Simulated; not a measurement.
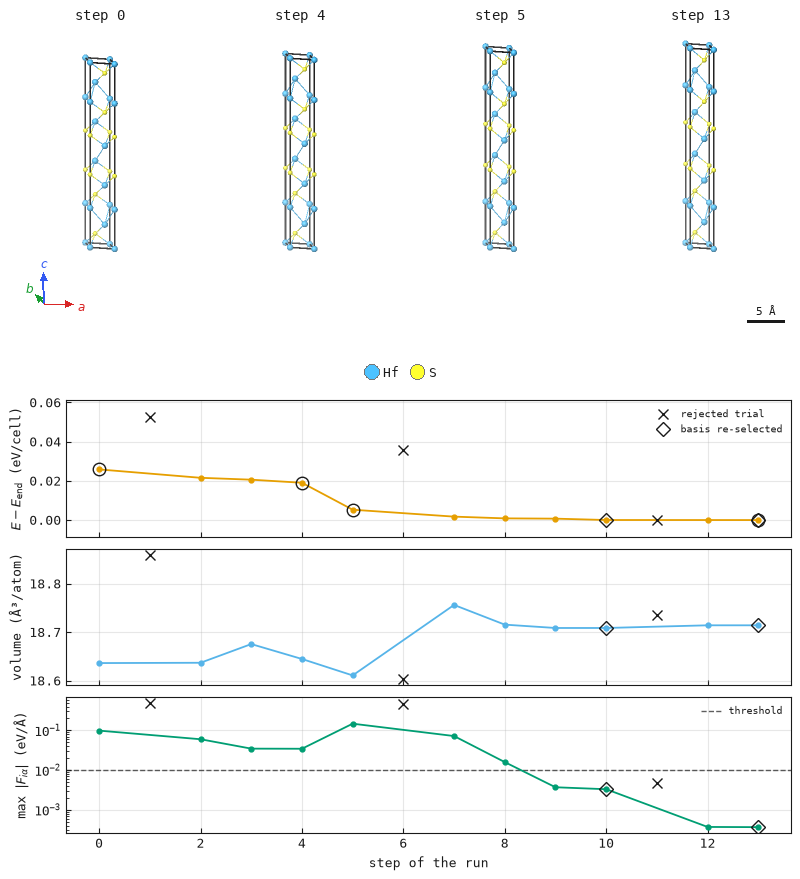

Frames of a relaxation of solid Hf3S2 (built on the tetradymite_166 type), marked on the history of the run. A ball-and-stick model of the conventional cell (3 times the calculation's cell), seen slightly off an axis. Lengths and directions refer to the drawn axes.

Case: anti-tetradymite type (R-3m, No. 166).

All numbers below come from an electronic-structure code, DFT PBE, scalar-relativistic, plane waves, PAW. Settings: plane-wave cutoff 420 eV; k-point mesh 12 × 12 × 12; occupations gaussian; smearing width 0.1 eV; no spin polarisation; cell and atoms relaxed; force threshold 0.01 eV/Å; at most 80 steps.

Describe the path.

The largest moves relative to the cell, 0.11 Å, are those of Hf atoms. Largest moves by element: Hf 0.11 Å, S 0.05 Å. Cell: a = b 3.545 → 3.423 Å (−3.4 %), c 25.682 → 27.664 Å (+7.7 %). Volume +0.4 %. Some distances before and after: Hf–Hf 3.545 → 3.423 Å, Hf–Hf 3.142 → 3.068 Å, Hf–S 2.556 → 2.614 Å, Hf–S 2.572 → 2.624 Å. Bond angles that change, for instance: S–Hf–S 87.8° → 81.8°, Hf–S–Hf 87.8° → 81.8°, Hf–S–Hf 92.5° → 98.4°. The space group stays R-3m (No. 166). Over 8 accepted moves (13 points after the start) the energy falls by 25.8 meV per cell of the calculation. Largest force component: 0.099 eV/Å at the start, 0.00036 eV/Å at the end. Pressure: 0.26 GPa at the start and 0.00 GPa at the end. The line search rejected the trial steps at points 1, 6, 11 of the run, counted from 0. At 2 points the geometry stayed and the basis and grid were re-selected for the new cell (energy shift of 0.7 meV per cell of the calculation at most each time). Energy changes below include the shifts from bases selected anew. From step 0 to 4: Hf atoms move most (0.03 Å), energy −6.8 meV per cell of the calculation. From step 4 to 5: Hf atoms move most (0.07 Å), volume −0.2 %, energy −13.8 meV per cell of the calculation. From step 5 to 13: S atoms move most (0.02 Å), volume +0.6 %, energy −5.3 meV per cell of the calculation.

```tsv
step	E − E(0), meV/atom	largest force component, eV/Å	pressure, GPa	volume, Å³/atom	note
0	0.00	0.0988	0.26	18.636	
1	5.36	0.4815	-1.29	18.859	rejected
2	-0.86	0.0599	0.18	18.637	
3	-1.05	0.0347	-0.09	18.675	
4	-1.36	0.0345	0.21	18.645	
5	-4.11	0.1479	0.72	18.611	
6	1.95	0.4642	1.18	18.604	rejected
7	-4.82	0.0721	-0.36	18.756	
8	-5.00	0.0159	-0.05	18.716	
9	-5.03	0.0037	0.03	18.709	
10	-5.16	0.0033	0.03	18.709	same geometry, new basis
11	-5.15	0.0047	-0.15	18.736	rejected
12	-5.17	0.0004	0.00	18.714	
13	-5.17	0.0004	0.00	18.714	same geometry, new basis
```

The PBE cell relaxation behind this (5 atoms in its input) took 7.8 min on one thread of Intel Xeon 6975P-C (Granite Rapids), with a peak memory of 0.94 GiB. Launch command: `dft run input.yaml --threads 1 --pin off --max-ram 2560MiB --backend cpu --events-out ev --progress --plain --runs-dir out`. The host was shared, so the time is rough. The program was a development build.
